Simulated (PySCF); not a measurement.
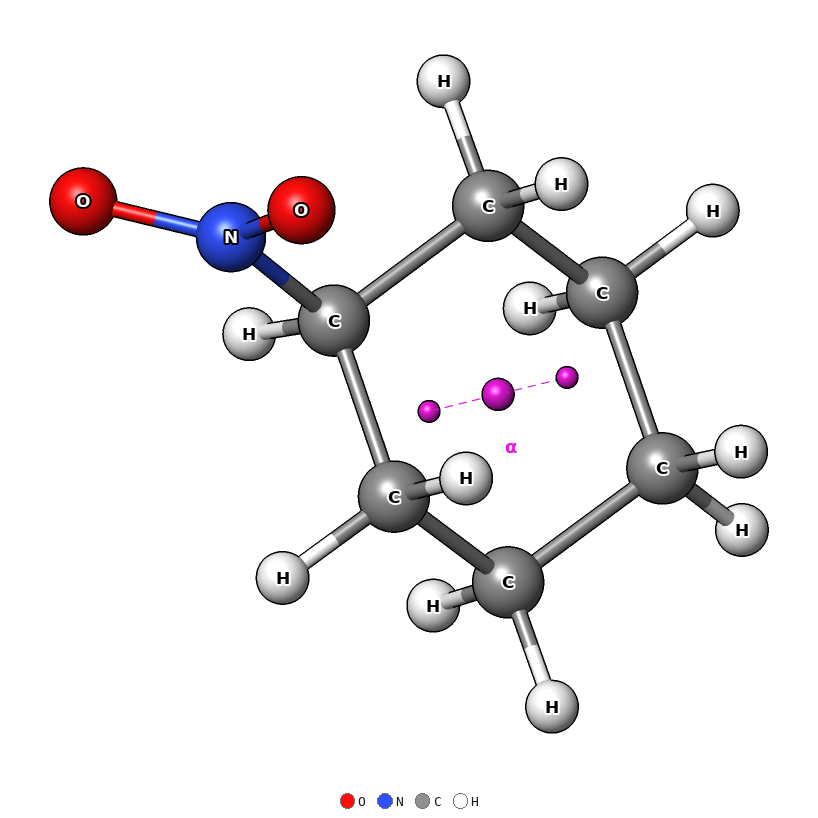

The small points mark where nucleus-independent chemical shifts (NICS) were computed: at the centre of each lettered ring and 1 Å above and below it. The computed structure is the end point of a GFN2-xTB optimisation. No frequency run is at hand to confirm it as a minimum. Level of theory: GIAO PBE0/pcSseg-1 NMR shielding, non-relativistic, gas phase (PySCF 2.14.0).

Give NICS(0), NICS(1) and the out-of-plane component NICS(1)zz for each ring (means of the two sides).

```csv
ring,members,NICS(0),NICS(1),NICS(1)zz
α,C6,−3.5,−2.8,1.8
```

Values in ppm.

Question. What do the values say about the ring currents?

Answer. Ring α: weak, as in a non-aromatic ring. NICS is one index among several.

Cost: the PBE0/pcSseg-1 NMR shielding run behind this (20 atoms in its input) needed 33 s on one thread (processor not recorded).
